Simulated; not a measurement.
# STM images of Pt(110)-(1x2) missing row

Constant-current images of Pt(110)-(1x2) missing row, simulated with PBE-D3(BJ), 8 × 22 k-points in the plane, at a sample bias of −1 V and +1 V. Heights count from the topmost atom.

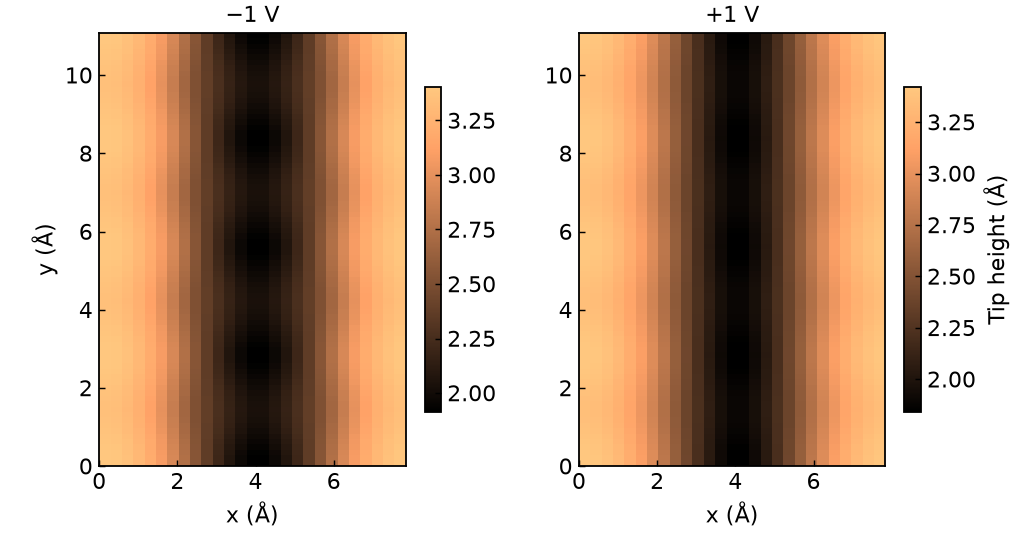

At −1 V, where electrons tunnel out of filled states of the sample, the tip stands highest along rows of Pt atoms, and its height varies by 1.49 Å. At +1 V, where electrons tunnel into empty states of the sample, the tip stands highest along rows of Pt atoms, and its height varies by 1.58 Å. Both polarities show the maximum at the same kind of site. The images rest on the density of states at the tip's centre (Tersoff–Hamann), without a real tip's shape or forces.

The run (SCF and DOS, PBE-D3(BJ), Pt, 9 atoms, k-mesh 8×22×1, cutoff 420 eV) took 85 s on 4 threads of Intel Xeon Platinum 8488C (Sapphire Rapids), shared host.
